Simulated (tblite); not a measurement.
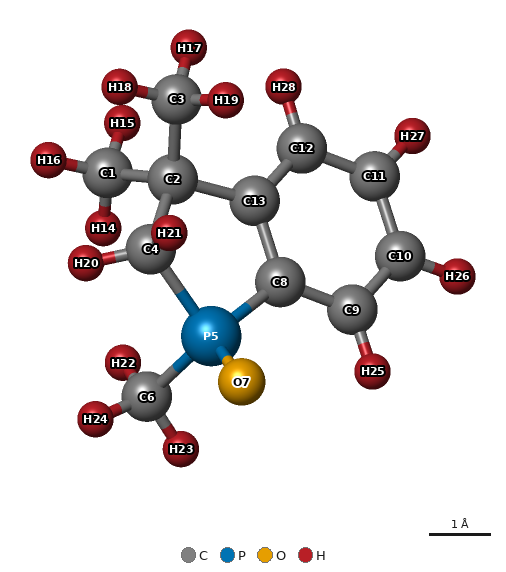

Starting structure of C11H15OP. The picture is a ball-and-stick view, seen at a tilt.

Theory: GFN2-xTB geometry optimisation, gas phase in tblite.

```xyz
28

C    -0.3775   -1.8224   -1.0725
C    -0.3938   -1.1784    0.3172
C    -1.3800   -1.9361    1.2254
C     1.0330   -1.2659    0.9572
P     1.8181    0.3484    0.7427
C     2.8259    0.1860   -0.7269
O     2.6199    0.7614    1.9370
C     0.3428    1.2055    0.3892
C     0.1665    2.5714    0.2956
C    -1.1113    3.0710    0.0093
C    -2.1843    2.1949   -0.1911
C    -2.0043    0.8110   -0.0886
C    -0.7424    0.3071    0.2183
H     0.3034   -1.3062   -1.7553
H    -1.3848   -1.7743   -1.5277
H    -0.0865   -2.8707   -1.0122
H    -2.3927   -1.9482    0.7885
H    -1.0787   -2.9783    1.3704
H    -1.4713   -1.4593    2.2151
H     1.6436   -2.0845    0.5580
H     0.9546   -1.4262    2.0524
H     2.2503   -0.1492   -1.5843
H     3.2890    1.1575   -0.9657
H     3.6292   -0.5402   -0.5510
H     0.9993    3.2528    0.4612
H    -1.2745    4.1443   -0.0605
H    -3.1651    2.6009   -0.4157
H    -2.8491    0.1551   -0.2460
```

What does the optimiser find from here?

Answer. The atom that moves furthest after the best rigid fit is H24 (0.13 Å). By element the largest moves are H 0.13 Å, C 0.08 Å, P 0.08 Å, O 0.04 Å. Some distances before and after: P5–C8 1.742 → 1.811 Å, P5–C6 1.789 → 1.835 Å, C4–P5 1.808 → 1.841 Å, P5–O7 1.497 → 1.468 Å. Bond angles that change, for instance: C4–P5–C6 105.1° → 109.2°, C6–P5–C8 110.8° → 107.3°, C4–P5–O7 112.6° → 116.1°. The energy falls by 5.55 kcal/mol in 47 geometry steps.

Final geometry:

```xyz
28

C    -0.3893   -1.8076   -1.0579
C    -0.3975   -1.1900    0.3451
C    -1.4259   -1.9148    1.2183
C     0.9963   -1.3032    0.9881
P     1.8725    0.3002    0.7648
C     2.8667    0.2367   -0.7768
O     2.6550    0.7747    1.9133
C     0.3338    1.1717    0.3765
C     0.1577    2.5397    0.2762
C    -1.1042    3.0363   -0.0016
C    -2.1658    2.1621   -0.1753
C    -1.9831    0.7926   -0.0675
C    -0.7263    0.2846    0.2199
H     0.3429   -1.3118   -1.6903
H    -1.3667   -1.7029   -1.5236
H    -0.1438   -2.8664   -1.0058
H    -2.4044   -1.9263    0.7446
H    -1.1150   -2.9447    1.3805
H    -1.5158   -1.4219    2.1840
H     1.5632   -2.1487    0.5976
H     0.9129   -1.4277    2.0715
H     2.2877   -0.0720   -1.6407
H     3.2715    1.2348   -0.9373
H     3.6951   -0.4502   -0.6107
H     1.0010    3.1992    0.4252
H    -1.2637    4.1014   -0.0815
H    -3.1502    2.5510   -0.3925
H    -2.8253    0.1306   -0.2041
```

After the run, drawn alike:

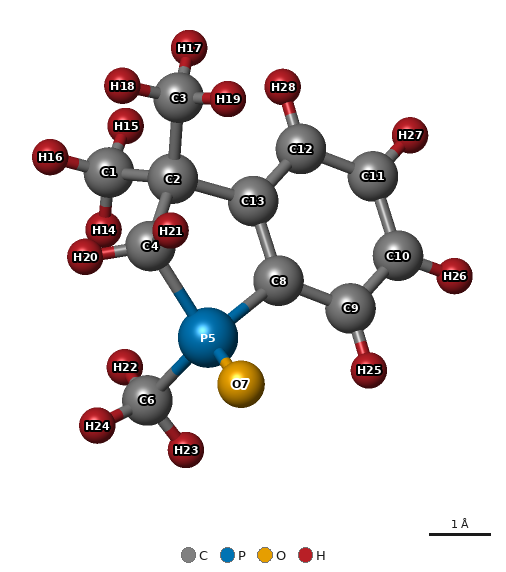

Timing: the GFN2-xTB geometry optimisation behind this (28 atoms in its input) took 0.62 s of wall time on one thread of Arm Neoverse V1, with a peak memory of 0.18 GiB. The host was shared with other jobs, which can slow a run.
